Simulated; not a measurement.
# SiH4 (singlet): trial inputs and their diagnosis at distance H1–H2 along a hydrogen transfer = 0.693 Å

2 inputs are run for SiH4 (singlet) as typed; the log has to tell whether the result can be used and what must change.

The runs use an electronic-structure code, Gaussian basis; the settings change from run to run.

8 further runs of the same task are left out: 1 for a mislabelled method, 5 that didn't finish, 2 set aside as unsound or not needed.

### Step 1. What is computed

The geometry derives from fragments relaxed apart (PBE0/def2-TZVP) and kept rigid, so it is no stationary point. A hydrogen atom is moved between rigid fragments.

5 atoms, charge 0, spin multiplicity 1.

Atoms are counted from 1 here; the program's logs count them from 0.

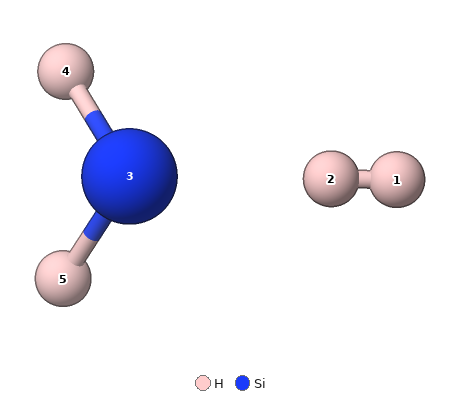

The structure; hydrogen pink, silicon blue; atoms are numbered from 1 in the order of the file.

### Step 2. Input 1

in.yaml reads:

```yaml
crystal:
  periodic: [false, false, false]
  atoms:
    - {symbol: H, position_ang: [-2.707858, 0.054876, 0.000000]}
    - {symbol: H, position_ang: [-2.014858, 0.054876, 0.000000]}
    - {symbol: Si, position_ang: [0.117142, 0.054876, 0.000000]}
    - {symbol: H, position_ang: [0.729322, -0.819409, 1.090012]}
    - {symbol: H, position_ang: [0.729322, -0.819409, -1.090012]}
basis:
  gaussian: {orbitals: def2-SVP}
magnetization: {spin_polarized: false}
correlation: {method: ccsdtqp, electrons: outside_noble_gas}
```

The run is started by

```console
> dft run in.yaml --threads 1 --pin off --events-out ev --progress --plain --max-ram 2393MiB
```

Standard output:

```text
Error: YAML parse error: error: line 12 column 23: unknown variant `ccsdtqp`, expected one of mp2, rpa, ccsd, ccsd_t, bccd, bccd_t, ccsdt, ccsdt_q, ccsdt_q_b, ccsdtq, fci, sc_nevpt2, fic_nevpt4_sd, fic_mrcisd_q, fic_mrcisd_q_relaxed
  --> <input>:12:23
   |
10 |   gaussian: {orbitals: def2-SVP}
11 | magnetization: {spin_polarized: false}
12 | correlation: {method: ccsdtqp, electrons: outside_noble_gas}
   |                       ^ unknown variant `ccsdtqp`, expected one of mp2, rpa, ccsd, ccsd_t, bccd, bccd_t, ccsdt, ccsdt_q, ccsdt_q_b, ccsdtq, fci, sc_nevpt2, fic_nevpt4_sd, fic_mrcisd_q, fic_mrcisd_q_relaxed
```

Wall time 0.03 s (1 thread of Intel Xeon 6975P-C, shared host).

What is wrong: The run was refused. The method's name isn't one that the program knows. Cure: name one from the list in the message.

### Step 3. Input 2

in.yaml reads:

```yaml
crystal:
  periodic: [false, false, false]
  atoms:
    - {symbol: H, position_ang: [-2.707858, 0.054876, 0.000000]}
    - {symbol: H, position_ang: [-2.014858, 0.054876, 0.000000]}
    - {symbol: Si, position_ang: [0.117142, 0.054876, 0.000000]}
    - {symbol: H, position_ang: [0.729322, -0.819409, 1.090012]}
    - {symbol: H, position_ang: [0.729322, -0.819409, -1.090012]}
basis:
  gaussian: {orbitals: cc-pVDZ, point_charges: [{charge: -1.00, position_ang: [3.972, -0.048, -0.147]}]}
correlation: {method: fic_mrcisd_q, electrons: outside_noble_gas, active_space: {window: {electrons: 2, orbitals: 2}}}
magnetization: {spin_polarized: true, initial_magnetization: 0}
```

The command is unchanged.

Standard output:

```text
Error: invalid value for `correlation.active_space`: it starts from restricted Hartree–Fock orbitals; set hamiltonian.xc: hf without magnetization.spin_polarized
```

It took 0.03 s on 1 thread of Intel Xeon 6975P-C, shared host.

Diagnosis: The run was refused. An active space is asked on unrestricted orbitals. Fix: drop spin_polarized: true.

### Step 4. Summary

```tsv
input	level	ended	cause	time
1	'ccsdtqp'/def2-SVP	refused	the method's name isn't one that the program knows	0.03 s
2	MRCISD+Q(2,2)/cc-pVDZ	refused	an active space is asked on unrestricted orbitals	0.03 s
```

2 refused.
